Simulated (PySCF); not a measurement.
**CH7B2P: NMR shielding calculation**

CH7B2P, computed with GIAO PBE0/pcSseg-2 NMR shielding, non-relativistic, gas phase (PySCF 2.14.0).

The geometry comes from this level: PBE0-D3(BJ)/def2-SVP. Figures and captions count atoms from 1; the log counts them from 0 in places.

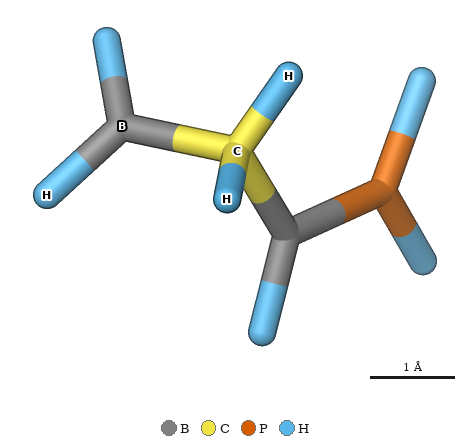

**Figure 1.** The structure as given in the input (stick view, seen at a tilt).

Summary

```json
{"quantity": "outcome", "value": "converged"}
{"quantity": "total energy", "value": "−433.117329 hartree"}
{"quantity": "HOMO", "value": "−6.94 eV"}
{"quantity": "LUMO", "value": "−1.80 eV"}
{"quantity": "dipole moment", "value": "1.54 D"}
{"quantity": "isotropic shielding, B", "value": "19.2 to 47.4 ppm"}
{"quantity": "isotropic shielding, C", "value": "139.4 ppm"}
{"quantity": "isotropic shielding, P", "value": "394.5 ppm"}
{"quantity": "isotropic shielding, H", "value": "24.1 to 27.9 ppm"}
{"quantity": "hardware", "value": "1 CPU thread, shared host"}
{"quantity": "wall time", "value": "23 s"}
{"quantity": "peak memory", "value": "0.88 GiB"}
```

The input
```
{"job": {"kind": "nmr", "xc": "PBE0", "basis": "pcSseg-2", "pop": false}, "charge": 0, "multiplicity": 1}
B     -1.489073     0.835369     0.272155
C     -0.826886    -0.533749     0.582700
B      0.251027    -0.558018    -0.572086
P      1.966587    -0.068337    -0.325767
H     -1.199685     1.823703     0.908738
H     -2.262381     0.950143    -0.652913
H     -1.510931    -1.375145     0.384339
H     -0.381189    -0.596971     1.584803
H     -0.004568    -0.865255    -1.711566
H      2.531381     0.388152     0.876600
H      2.925718     0.000109    -1.347003
```

The first line tells a small driver script what to run in PySCF; the rest is the geometry in Å.

Launched with:
```bash
OMP_NUM_THREADS=1 python <driver script> task.json out
```

What the program printed
```
coarse grid: 9224 points
cycle   1  E = -433.0641424746  dE =  1.154e-01  |g| = 3.826e-01  |ddm| = 2.136e+00
cycle   2  E = -433.0324340177  dE =  3.171e-02  |g| = 4.916e-01  |ddm| = 7.044e-01
cycle   3  E = -433.1074846445  dE = -7.505e-02  |g| = 4.836e-02  |ddm| = 4.528e-01
cycle   4  E = -433.1081153651  dE = -6.307e-04  |g| = 2.267e-02  |ddm| = 5.762e-02
cycle   5  E = -433.1082548322  dE = -1.395e-04  |g| = 3.950e-03  |ddm| = 2.139e-02
cycle   6  E = -433.1082588341  dE = -4.002e-06  |g| = 1.700e-03  |ddm| = 5.064e-03
final grid: 83160 points
cycle   7  E = -433.1173170575  dE = -5.983e-05  |g| = 6.740e-03  |ddm| = 3.206e-02
cycle   8  E = -433.1173072550  dE =  9.803e-06  |g| = 8.907e-03  |ddm| = 1.046e-02
cycle   9  E = -433.1173290506  dE = -2.180e-05  |g| = 6.859e-04  |ddm| = 6.553e-03
cycle  10  E = -433.1173291926  dE = -1.421e-07  |g| = 2.915e-04  |ddm| = 9.185e-04
cycle  11  E = -433.1173292193  dE = -2.665e-08  |g| = 4.269e-05  |ddm| = 2.713e-04
cycle  12  E = -433.1173292197  dE = -4.491e-10  |g| = 6.501e-06  |ddm| = 4.317e-05
```

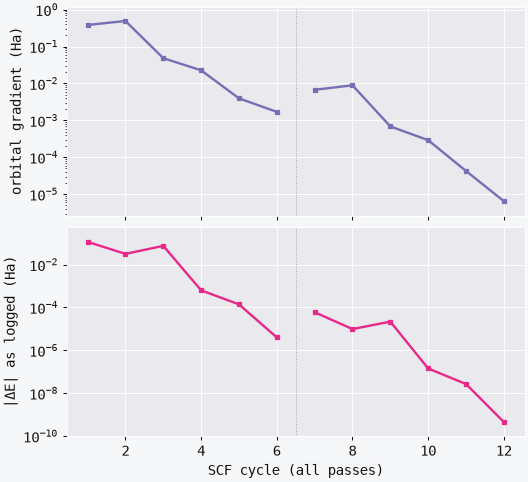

**Figure 2.** Convergence of the self-consistent field: orbital gradient and size of the energy change against the SCF cycle. The dotted line marks the change from a coarse to the final integration grid. The first 6 cycles use a coarse grid, the final grid takes over at cycle 7, and the field converges after 12 cycles in all.

```
converged SCF energy = -433.1173292197

GIAO shielding tensors (ppm)
atom      isotropic    diamagn.    paramagn.     s11        s22        s33       span
  0 B       19.246     192.319    -173.072    -51.291    -18.934    127.964    179.255
  1 C      139.410     246.515    -107.105     68.062    156.416    193.753    125.691
  2 B       47.391     195.796    -148.405    -20.320     30.737    131.754    152.074
  3 P      394.462     971.149    -576.687    233.382    388.631    561.372    327.990
  4 H       24.176      29.865      -5.689     17.879     26.322     28.326     10.447
  5 H       24.146      29.368      -5.223     18.207     26.379     27.851      9.644
  6 H       27.935      28.750      -0.815     24.798     26.435     32.572      7.774
  7 H       27.909      30.919      -3.009     25.595     27.307     30.827      5.232
  8 H       24.772      30.118      -5.346     21.164     25.344     27.809      6.645
  9 H       26.438      30.465      -4.028     22.935     23.888     32.489      9.553
 10 H       26.354      29.561      -3.207     22.674     23.364     33.025     10.351
```

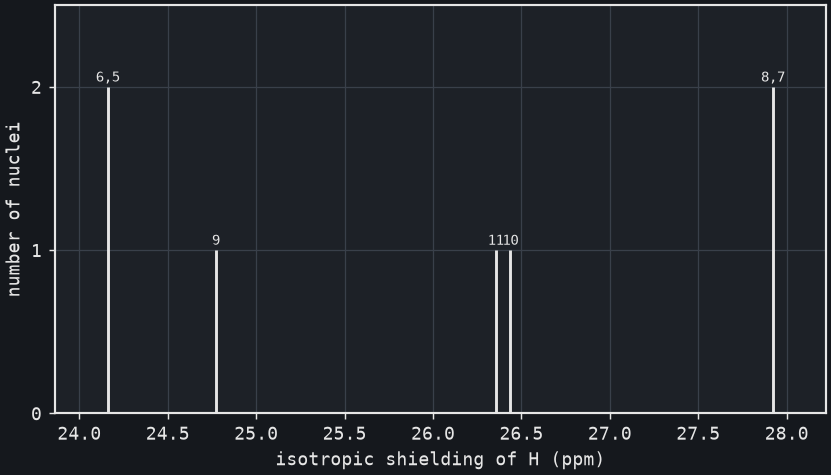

**Figure 3.** Isotropic shieldings of the hydrogen nuclei in this fixed geometry, labelled by atom number; shielding grows to the right, so chemical shift grows to the left. The least shielded is H6 (24.1 ppm), the most shielded H7 (27.9 ppm).

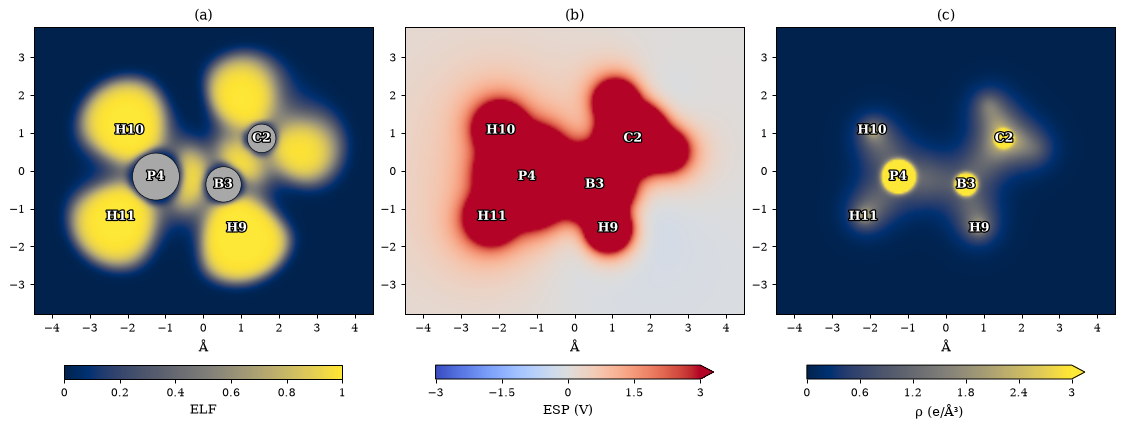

**Figure 4.** (a) electron localisation function; (b) molecular electrostatic potential; (c) electron density on the plane of atoms H10, P4 and H11. Grey discs, where drawn, cover atomic cores. Atoms in the plane: C, B, P and H. P–H (1.40 Å): ρ is about 1.1 e/Å³ halfway; the ELF climbs to about 1 towards the hydrogen. The potential has no marked negative region in this plane.

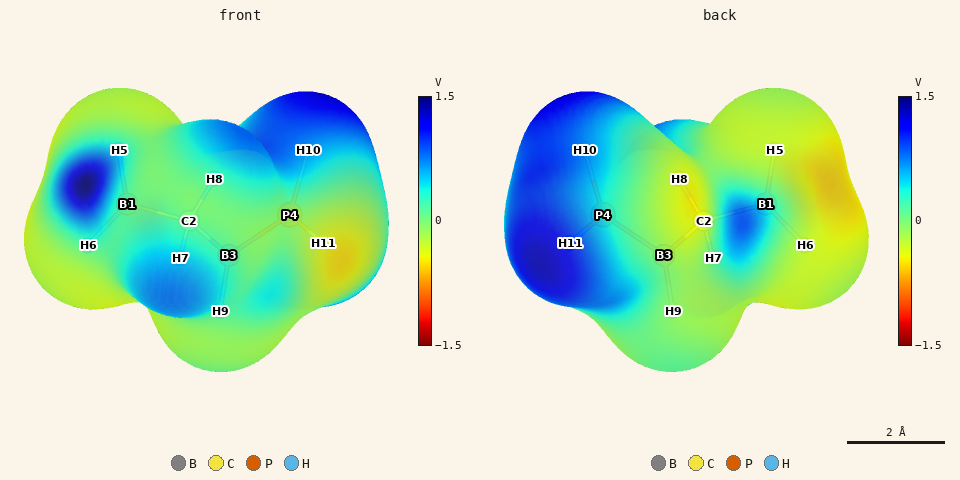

**Figure 5.** The electrostatic potential painted on the density surface at 0.002 e/bohr³, seen at a tilt and from behind; red is negative and blue positive.

Hardware used: one thread of AMD EPYC 7B13. The machine was shared with other jobs.
